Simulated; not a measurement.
# Relaxation around Pb on the Na site in NaF

Pb on the Na site in NaF, a crystal with space group Fm3̄m: charge state +1, in a supercell of 64 atoms. The atoms were relaxed with PBEsol.

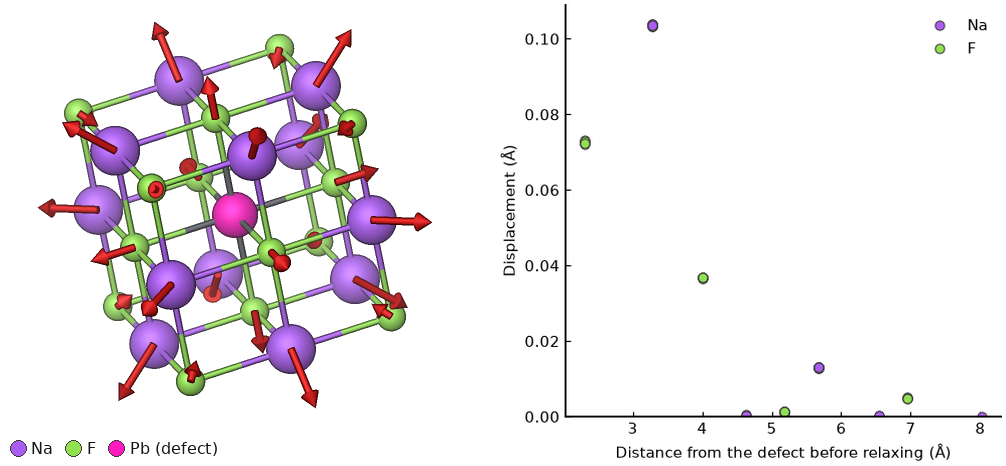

Left: the surroundings of the defect before relaxing, with arrows 14 times as long as the displacements. Right: how far each other atom moves.

The nearest neighbours of the Pb atom are six F. Their distance from it grows from 2.31 to 2.39 Å on average. The largest displacement of another atom is 0.10 Å; beyond 4.6 Å, half the shortest distance between a defect and its periodic image, no atom moves by more than 0.02 Å.

Measured cost: 26 s on 4 threads of Arm Neoverse V1, shared host (relaxation of atoms, PBEsol, Na31PbF32, 64 atoms, charge +1, k-mesh 1×1×1, cutoff 420 eV).
